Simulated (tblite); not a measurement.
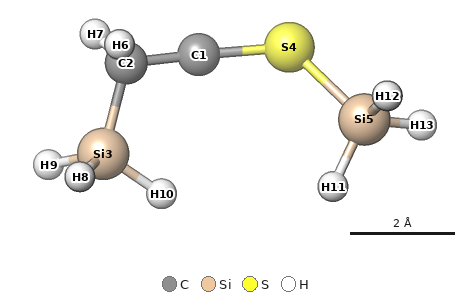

Figure 1. The input geometry (ball-and-stick view, seen on its broad side; atoms are numbered from 1 in the order of the input).

**Geometry relaxation, with input and output: C$_{2}$H$_{8}$SSi$_{2}$ (part 1 of 2)**

- system: C$_{2}$H$_{8}$SSi$_{2}$, multiplicity 3, SMILES [SiH3]C[C]S[SiH3]
- method: GFN2-xTB geometry optimisation, gas phase (tblite 0.8.0)

## The input
```
{"job": {"kind": "relax", "xc": "GFN2-xTB", "basis": "xTB"}, "charge": 0, "multiplicity": 3}
C     -0.789128     0.541065    -1.043229
C     -2.097904     0.437897    -0.387570
Si    -2.237745    -1.187675     0.413937
S      0.889439     0.778982    -1.539647
Si     2.630696     0.105491    -0.430926
H     -2.196954     1.205545     0.336220
H     -2.847433     0.559555    -1.093261
H     -2.485657    -1.015038     1.806515
H     -3.326729    -1.935096    -0.140528
H     -1.032170    -1.917312     0.247820
H      2.272693    -1.029960     0.376738
H      3.102249     1.153377     0.386417
H      3.651748    -0.296606    -1.349551
```

The first line tells a small driver script what to run in tblite; the rest is the geometry in Å.

Run as:
```bash
OMP_NUM_THREADS=1 python <driver script> task.json out
```

## The program's output
```
step      E/eV     max force
  0    -405.25020    3.160
  1    -405.66413    1.777
  2    -405.82759    1.274
  3    -405.86104    0.541
  4    -405.89445    0.582
  5    -405.92193    0.636
  6    -405.94549    0.498
  7    -405.97335    0.423
  8    -406.00556    0.698
  9    -406.05195    0.977
 10    -406.10550    0.888
 11    -406.16037    0.633
 12    -406.19598    0.444
 13    -406.21208    0.379
 14    -406.22432    0.370
 15    -406.23861    0.441
 16    -406.24929    0.320
 17    -406.25726    0.207
 18    -406.26271    0.245
 19    -406.26713    0.217
 20    -406.27283    0.243
 21    -406.27768    0.156
 22    -406.28051    0.130
 23    -406.28254    0.121
 24    -406.28489    0.151
 25    -406.28776    0.197
 26    -406.29098    0.221
 27    -406.29433    0.189
 28    -406.29762    0.148
 29    -406.30051    0.144
 30    -406.30261    0.123
 31    -406.30374    0.088
 32    -406.30441    0.064
 33    -406.30514    0.087
 34    -406.30607    0.134
 35    -406.30706    0.127
 36    -406.30792    0.088
 37    -406.30862    0.082
 38    -406.30928    0.088
 39    -406.30992    0.099
 40    -406.31038    0.057
 41    -406.31067    0.055
 42    -406.31099    0.064
 43    -406.31153    0.124
 44    -406.31242    0.169
 45    -406.31352    0.155
 46    -406.31435    0.084
 47    -406.31479    0.053
 48    -406.31510    0.070
 49    -406.31555    0.087
 50    -406.31630    0.095
 51    -406.31742    0.113
 52    -406.31875    0.108
 53    -406.32011    0.094
 54    -406.32136    0.094
 55    -406.32246    0.084
 56    -406.32372    0.107
 57    -406.32530    0.108
 58    -406.32690    0.126
 59    -406.32821    0.103
 60    -406.32921    0.086
 61    -406.33013    0.096
 62    -406.33108    0.133
 63    -406.33188    0.111
 64    -406.33233    0.049
 65    -406.33260    0.043
 66    -406.33279    0.057
 67    -406.33316    0.079
 68    -406.33356    0.075
 69    -406.33395    0.042
 70    -406.33412    0.022
 71    -406.33419    0.023
 72    -406.33426    0.024
 73    -406.33444    0.038
 74    -406.33486    0.061
 75    -406.33577    0.095
 76    -406.33738    0.128
 77    -406.33937    0.135
 78    -406.34172    0.108
 79    -406.34416    0.140
 80    -406.34690    0.179
 81    -406.34657    0.347
 82    -406.35564    0.226
 83    -406.36258    0.207
 84    -406.36929    0.310
 85    -406.37657    0.193
 86    -406.38060    0.214
 87    -406.38518    0.258
 88    -406.39062    0.153
 89    -406.39551    0.126
 90    -406.39739    0.188
 91    -406.39936    0.212
 92    -406.40171    0.168
 93    -406.40415    0.130
 94    -406.40560    0.146
 95    -406.40686    0.190
 96    -406.40968    0.174
 97    -406.41282    0.123
 98    -406.41613    0.115
 99    -406.41900    0.113
100    -406.42151    0.122
101    -406.42386    0.093
102    -406.42594    0.102
103    -406.42681    0.126
104    -406.42843    0.145
105    -406.42978    0.110
106    -406.43077    0.074
107    -406.43226    0.067
108    -406.43365    0.105
109    -406.43553    0.126
110    -406.43744    0.124
111    -406.43872    0.163
112    -406.44045    0.120
113    -406.44178    0.106
114    -406.44475    0.129
115    -406.44627    0.107
116    -406.44879    0.101
117    -406.45085    0.102
118    -406.45165    0.140
119    -406.45329    0.044
120    -406.45386    0.050
121    -406.45432    0.045
122    -406.45459    0.052
123    -406.45513    0.040
124    -406.45572    0.043
125    -406.45613    0.047
126    -406.45642    0.052
127    -406.45661    0.036
128    -406.45676    0.026
129    -406.45690    0.036
130    -406.45709    0.040
131    -406.45737    0.057
132    -406.45772    0.055
133    -406.45813    0.050
134    -406.45845    0.032
135    -406.45868    0.030
136    -406.45888    0.030
137    -406.45905    0.035
138    -406.45916    0.025
139    -406.45926    0.037
140    -406.45938    0.032
141    -406.45966    0.044
142    -406.46006    0.045
143    -406.46053    0.045
144    -406.46096    0.044
145    -406.46131    0.031
146    -406.46147    0.030
147    -406.46164    0.021
148    -406.46173    0.020
149    -406.46178    0.014
150    -406.46180    0.013
151    -406.46182    0.009
152    -406.46184    0.010
153    -406.46186    0.008
154    -406.46187    0.006
```

## Trajectory as extended XYZ (Å, eV, eV/Å), 27 frames, from step=0 to step=154
```
13
Properties=species:S:1:pos:R:3:forces:R:3 step=0 energy=-405.25020
C    -0.7891    0.5411   -1.0432    2.0650   0.1080  -1.0620
C    -2.0979    0.4379   -0.3876    2.8540   1.2710  -0.4670
Si   -2.2377   -1.1877    0.4139   -0.3380  -1.8580   0.7790
S     0.8894    0.7790   -1.5396   -2.9160  -0.0030   0.5670
Si    2.6307    0.1055   -0.4309   -0.5320  -0.7910   0.0930
H    -2.1970    1.2055    0.3362   -0.1910   1.0760   0.8170
H    -2.8474    0.5596   -1.0933   -1.3170   0.3450  -1.5070
H    -2.4857   -1.0150    1.8065   -0.1530   0.1200   0.8980
H    -3.3267   -1.9351   -0.1405   -0.5210  -0.3370  -0.2990
H    -1.0322   -1.9173    0.2478    0.8230  -0.5580  -0.0860
H     2.2727   -1.0300    0.3767   -0.2220  -0.2980   0.2400
H     3.1022    1.1534    0.3864    0.2750   0.9330   0.6050
H     3.6517   -0.2966   -1.3496    0.1730  -0.0100  -0.5780
13
Properties=species:S:1:pos:R:3:forces:R:3 step=6 energy=-405.94549
C    -0.7597    0.5166   -1.1104    0.3490  -0.2410  -0.2610
C    -2.0006    0.4898   -0.4059    0.1990  -0.3140   0.0800
Si   -2.2319   -1.2599    0.4503   -0.0100   0.0300   0.0150
S     0.7816    0.8423   -1.5390   -0.0180   0.1810   0.2410
Si    2.6101    0.0685   -0.3917   -0.1670  -0.0620   0.0040
H    -2.1562    1.2793    0.3370    0.1780   0.1600   0.0370
H    -2.8008    0.5875   -1.1410   -0.1350   0.0340  -0.0600
H    -2.4998   -1.0115    1.8834    0.0580  -0.1110  -0.2620
H    -3.3763   -1.9678   -0.1711    0.3150   0.1740   0.1550
H    -0.9646   -1.9887    0.2522   -0.2770   0.0330   0.1100
H     2.2306   -1.0815    0.4216   -0.0460   0.1060  -0.0390
H     3.0902    1.2005    0.4030   -0.1370  -0.0760  -0.0410
H     3.6104   -0.2748   -1.4054   -0.3090   0.0870   0.0200
13
Properties=species:S:1:pos:R:3:forces:R:3 step=12 energy=-406.19598
C    -0.6876    0.3182   -1.2412    0.0530   0.1300   0.0910
C    -1.8799    0.4653   -0.4393   -0.3320  -0.1290  -0.0710
Si   -2.1864   -1.2248    0.4590    0.0380   0.1030  -0.0410
S     0.7767    1.0454   -1.4096   -0.0120   0.0260   0.0870
Si    2.4791    0.0538   -0.3587   -0.0550   0.1730  -0.0510
H    -1.9322    1.3195    0.2562    0.4040  -0.1550  -0.1000
H    -2.7278    0.6062   -1.1206   -0.0680  -0.0410  -0.0030
H    -2.4891   -1.0618    1.8662   -0.0260   0.1720   0.2910
H    -3.2972   -1.9292   -0.1455   -0.2720  -0.0640  -0.2070
H    -1.0210   -2.0734    0.3252    0.3160  -0.1190  -0.0050
H     2.1405   -1.0963    0.4612   -0.1050   0.0310  -0.0680
H     2.9817    1.1880    0.3962    0.0210   0.0180   0.1550
H     3.3764   -0.2106   -1.4662    0.0380  -0.1450  -0.0800
13
Properties=species:S:1:pos:R:3:forces:R:3 step=18 energy=-406.26271
C    -0.6705    0.2906   -1.2617   -0.0850  -0.0200  -0.1230
C    -1.8765    0.4246   -0.4658    0.0870  -0.0100  -0.0550
Si   -2.1811   -1.2473    0.4737    0.0340   0.0870  -0.0560
S     0.7573    1.1121   -1.3496   -0.0670   0.0290   0.0120
Si    2.4503    0.0845   -0.3640    0.0060   0.0700   0.0040
H    -1.7842    1.2818    0.2142   -0.1250  -0.1260   0.0430
H    -2.7447    0.6070   -1.1195    0.1820  -0.0360   0.1600
H    -2.4801   -1.0269    1.8894    0.0140   0.0660  -0.0210
H    -3.3099   -1.9109   -0.1722   -0.0440  -0.0350  -0.0070
H    -0.9911   -2.0914    0.3500    0.0000   0.0230   0.0410
H     2.0842   -1.0714    0.4353   -0.1190   0.0090  -0.0420
H     2.9627    1.1823    0.4385    0.0730  -0.0050   0.0550
H     3.3168   -0.2349   -1.4854    0.0440  -0.0520  -0.0100
13
Properties=species:S:1:pos:R:3:forces:R:3 step=24 energy=-406.28489
C    -0.6718    0.2902   -1.3121   -0.0350   0.0740   0.0950
C    -1.8542    0.3947   -0.4744    0.0540   0.0730  -0.0630
Si   -2.1797   -1.2532    0.4675    0.0150  -0.1380   0.0580
S     0.7409    1.1462   -1.3314    0.0540   0.0610  -0.0560
Si    2.4473    0.1117   -0.3695   -0.0050  -0.0420   0.0140
H    -1.7648    1.2292    0.2311    0.0180  -0.0250   0.0000
H    -2.7326    0.5957   -1.0939   -0.0210  -0.0020  -0.0340
H    -2.4713   -0.9815    1.8804   -0.0060   0.0060  -0.0910
H    -3.3207   -1.9114   -0.1776    0.0770  -0.0090   0.0710
H    -0.9778   -2.0869    0.3740   -0.0620  -0.0090   0.0310
H     2.0163   -1.0447    0.3983   -0.0870   0.0220  -0.0140
H     2.9880    1.1726    0.4713    0.0110  -0.0530  -0.0620
H     3.3136   -0.2624   -1.4806   -0.0130   0.0420   0.0510
13
Properties=species:S:1:pos:R:3:forces:R:3 step=30 energy=-406.30261
C    -0.6500    0.3372   -1.3313    0.1140   0.0230  -0.0380
C    -1.8240    0.3800   -0.4888   -0.0330  -0.0450   0.0770
Si   -2.1572   -1.2740    0.4627    0.0120   0.0630  -0.0300
S     0.7537    1.2173   -1.3457   -0.0150  -0.0580   0.0330
Si    2.4140    0.1165   -0.3708   -0.0410   0.0200  -0.0440
H    -1.7354    1.1814    0.2519   -0.0340   0.0920   0.0000
H    -2.7166    0.5834   -1.0890    0.0160   0.0140  -0.0160
H    -2.4754   -0.9335    1.8479   -0.0030  -0.0050   0.0600
H    -3.3031   -1.9413   -0.1484    0.0050  -0.0500  -0.0330
H    -0.9731   -2.1248    0.4197    0.0440  -0.0410  -0.0030
H     1.8780   -1.0175    0.3646   -0.0310   0.0400  -0.0180
H     3.0207    1.1374    0.4694   -0.0270  -0.0090   0.0300
H     3.3014   -0.2620   -1.4593   -0.0070  -0.0430  -0.0170
13
Properties=species:S:1:pos:R:3:forces:R:3 step=36 energy=-406.30792
C    -0.6347    0.3468   -1.3313   -0.0320  -0.0190   0.0570
C    -1.8093    0.3816   -0.4828   -0.0130   0.0030  -0.0110
Si   -2.1443   -1.2768    0.4663    0.0170   0.0560  -0.0090
S     0.7613    1.2364   -1.3409   -0.0350   0.0660  -0.0480
Si    2.3970    0.1211   -0.3812    0.0340  -0.0320   0.0310
H    -1.7337    1.1988    0.2459    0.0000  -0.0220  -0.0060
H    -2.6967    0.5828   -1.0924   -0.0150  -0.0310   0.0000
H    -2.4734   -0.9292    1.8510    0.0120  -0.0250  -0.0060
H    -3.2800   -1.9640   -0.1502    0.0380   0.0140  -0.0120
H    -0.9669   -2.1443    0.4334    0.0080   0.0360   0.0000
H     1.8198   -0.9933    0.3483   -0.0260  -0.0190   0.0030
H     3.0108    1.1198    0.4787    0.0040   0.0100   0.0210
H     3.2832   -0.2796   -1.4618    0.0070  -0.0370  -0.0200
13
Properties=species:S:1:pos:R:3:forces:R:3 step=42 energy=-406.31099
C    -0.6278    0.3498   -1.3163   -0.0630   0.0080   0.0070
C    -1.8110    0.3882   -0.4794    0.0230   0.0080  -0.0220
Si   -2.1335   -1.2682    0.4679    0.0090  -0.0290   0.0260
S     0.7594    1.2514   -1.3499    0.0310  -0.0120   0.0120
Si    2.3962    0.1196   -0.3851   -0.0350  -0.0010   0.0100
H    -1.7459    1.2089    0.2462   -0.0130  -0.0120  -0.0210
H    -2.6971    0.5722   -1.0974    0.0160   0.0050   0.0070
H    -2.4678   -0.9368    1.8548    0.0030  -0.0110  -0.0060
H    -3.2529   -1.9709   -0.1591    0.0060   0.0190  -0.0110
H    -0.9561   -2.1346    0.4372    0.0390   0.0390   0.0010
H     1.7843   -0.9831    0.3375    0.0000  -0.0010  -0.0070
H     3.0072    1.1097    0.4900    0.0090  -0.0220  -0.0250
H     3.2781   -0.3059   -1.4634   -0.0250   0.0080   0.0300
13
Properties=species:S:1:pos:R:3:forces:R:3 step=48 energy=-406.31510
C    -0.6282    0.3654   -1.3120    0.0280   0.0340  -0.0550
C    -1.8095    0.3930   -0.4784   -0.0260   0.0150   0.0040
Si   -2.1042   -1.2653    0.4765    0.0100   0.0040  -0.0230
S     0.7587    1.2709   -1.3550   -0.0210  -0.0250   0.0290
Si    2.3634    0.1130   -0.3819    0.0160  -0.0140  -0.0020
H    -1.7669    1.2200    0.2395    0.0160   0.0230   0.0130
H    -2.6935    0.5569   -1.1032   -0.0340  -0.0030   0.0030
H    -2.4587   -0.9558    1.8630    0.0020   0.0010  -0.0120
H    -3.2062   -1.9668   -0.1812    0.0170  -0.0300   0.0170
H    -0.8978   -2.0910    0.4489    0.0090   0.0080   0.0070
H     1.7172   -0.9798    0.3224   -0.0070  -0.0090   0.0330
H     3.0125    1.0793    0.4897   -0.0090   0.0010   0.0120
H     3.2464   -0.3396   -1.4455   -0.0020  -0.0060  -0.0250
13
Properties=species:S:1:pos:R:3:forces:R:3 step=54 energy=-406.32136
C    -0.6552    0.4194   -1.3504   -0.0670  -0.0070   0.0340
C    -1.8197    0.4206   -0.4886    0.0200  -0.0340  -0.0220
Si   -2.0460   -1.2490    0.4699    0.0010   0.0110   0.0150
S     0.7552    1.2820   -1.3253    0.0290   0.0850  -0.0260
Si    2.3295    0.0719   -0.3670   -0.0170  -0.0030  -0.0080
H    -1.7790    1.2566    0.2214   -0.0420  -0.0390  -0.0370
H    -2.7209    0.5396   -1.0986   -0.0140   0.0670   0.0360
H    -2.4404   -0.9894    1.8545    0.0020   0.0610   0.0110
H    -3.1108   -1.9963   -0.1960    0.0330  -0.0520  -0.0240
H    -0.7976   -2.0090    0.4713    0.0060  -0.0150  -0.0210
H     1.6312   -0.9847    0.3446    0.0620  -0.0150   0.0150
H     3.0013    1.0316    0.4958   -0.0050  -0.0250   0.0020
H     3.1855   -0.3928   -1.4485   -0.0070  -0.0330   0.0230
13
Properties=species:S:1:pos:R:3:forces:R:3 step=60 energy=-406.32921
C    -0.6852    0.4797   -1.3763   -0.0160  -0.0040   0.0180
C    -1.8396    0.4368   -0.5024   -0.0180   0.0410   0.0220
Si   -2.0026   -1.2375    0.4637   -0.0030  -0.0200  -0.0010
S     0.7491    1.3067   -1.3090   -0.0350  -0.0380   0.0330
Si    2.3006    0.0409   -0.3648   -0.0400   0.0490  -0.0220
H    -1.8172    1.2698    0.2092    0.0310   0.0090   0.0620
H    -2.7620    0.5525   -1.0810    0.0470  -0.0370  -0.0620
H    -2.4239   -0.9767    1.8434    0.0130   0.0350  -0.0520
H    -3.0107   -2.0544   -0.2127    0.0380   0.0010   0.0000
H    -0.7204   -1.9426    0.4765   -0.0200   0.0100   0.0040
H     1.6044   -0.9962    0.3717    0.0040  -0.0520   0.0110
H     2.9936    0.9793    0.5021    0.0150   0.0240  -0.0060
H     3.1470   -0.4580   -1.4375   -0.0170  -0.0180  -0.0060
13
Properties=species:S:1:pos:R:3:forces:R:3 step=66 energy=-406.33279
C    -0.7061    0.5017   -1.3809    0.0570  -0.0030   0.0000
C    -1.8534    0.4507   -0.5015   -0.0090   0.0020  -0.0010
Si   -1.9814   -1.2297    0.4567   -0.0070  -0.0100  -0.0050
S     0.7364    1.3094   -1.2925    0.0040  -0.0090   0.0210
Si    2.2792    0.0285   -0.3610    0.0230  -0.0120   0.0150
H    -1.8303    1.2795    0.2163   -0.0210  -0.0050   0.0050
H    -2.7713    0.5521   -1.0883   -0.0080   0.0020   0.0120
H    -2.4144   -0.9637    1.8287   -0.0110   0.0190   0.0010
H    -2.9546   -2.0799   -0.2252   -0.0020  -0.0030  -0.0170
H    -0.6855   -1.9050    0.4781    0.0130   0.0000   0.0120
H     1.6072   -1.0178    0.3888   -0.0060  -0.0020  -0.0060
H     2.9906    0.9633    0.4964   -0.0060   0.0180  -0.0220
H     3.1166   -0.4889   -1.4328   -0.0270   0.0030  -0.0160
```

Cost: the GFN2-xTB geometry optimisation behind this (13 atoms in its input) needed 3.8 s (wall time) on one thread of Arm Neoverse V1. The host was shared with other jobs, which can slow a run.
